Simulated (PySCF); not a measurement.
Single-point calculation of CH4SSi

System: CH4SSi.
Method: RKS PBE0-D4/def2-TZVPP, density fitting (PySCF 2.14.0).

The geometry comes from this level: PBE0-D4/def2-TZVP.

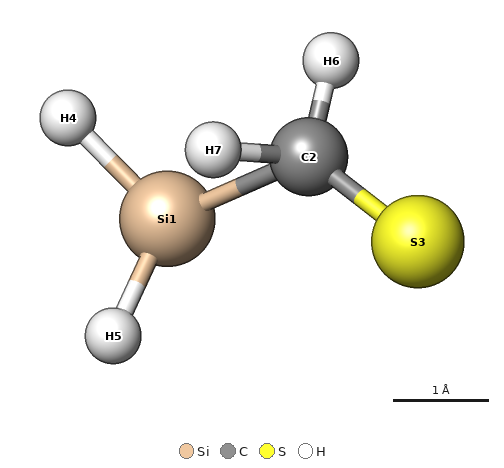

**Figure 1.** The structure (ball-and-stick view, seen at a tilt; atoms are numbered from 1 in the order of the input). Bond lengths as drawn: C–H 1.09 to 1.19 Å, C–S 1.68 Å, C–Si 1.88 Å and H–Si 1.49 Å.

**Summary**

- outcome: converged
- total energy: −19804.9938 eV
- dispersion energy: −0.1197 eV
- hardware: 2 threads of Arm Neoverse V2, 23 GiB of memory available, shared host
- wall time: 12 s (CPU time 23 s)
- peak memory: 0.63 GiB

**The input**
```python
import json, numpy as np
from pyscf import gto, scf, dft, mp, cc
EV, BOHR = 27.211386245988, 0.529177210903
mol = gto.M(atom="""
Si -0.497146 0.318751 -0.466030
C 0.691083 -0.935665 0.283281
S 1.609383 -0.762273 1.673430
H -0.682049 0.045754 -1.924035
H -0.049501 1.723315 -0.250809
H 0.453437 -1.933774 -0.094385
H 1.177030 -0.335670 -0.616528
""", basis="def2-tzvpp", charge=0, spin=0, max_memory=4335, verbose=0)
def mean_field(mol, dm=None):
    mf = dft.RKS(mol, xc="pbe0").density_fit()
    mf.conv_tol = 1e-9; mf.grids.level = 4
    mf.kernel(dm0=dm)
    if not mf.converged: mf = mf.newton().run(mf.mo_coeff, mf.mo_occ)
    assert mf.converged
    return mf
def d4(mol):
    from pyscf.dispersion.dftd4 import DFTD4Dispersion
    real = gto.M(atom=[(mol.atom_pure_symbol(i), mol.atom_coord(i)) for i in range(7)], unit='B', charge=mol.charge, spin=None, basis='def2-svp', verbose=0)
    r = DFTD4Dispersion(real, xc="pbe0", atm=True).get_dispersion(grad=True); return r["energy"], r["gradient"]
def energy_and_gradient(mol, dm=None):
    mf = mean_field(mol, dm); e, g = d4(mol)
    return mf, (mf.e_tot + e) * EV, (mf.nuc_grad_method().kernel()[:7] + g) * EV / BOHR
out = {}
mf = mean_field(mol); e = d4(mol)[0]
out.update(energy=(mf.e_tot + e) * EV, converged=True, dispersion=e * EV)
out['s2'] = mf.spin_square()[0]; out['nelec'] = mol.nelec
print(f"Total energy {out['energy']:.6f} eV, <S^2> {out['s2']:.4f}")
json.dump(out, open("out.json", "w"), default=float)
```

Run as:
```bash
OMP_NUM_THREADS=2 python run.py
```

**Output**
```
Total energy -19804.993832 eV, <S^2> 0.0000
```
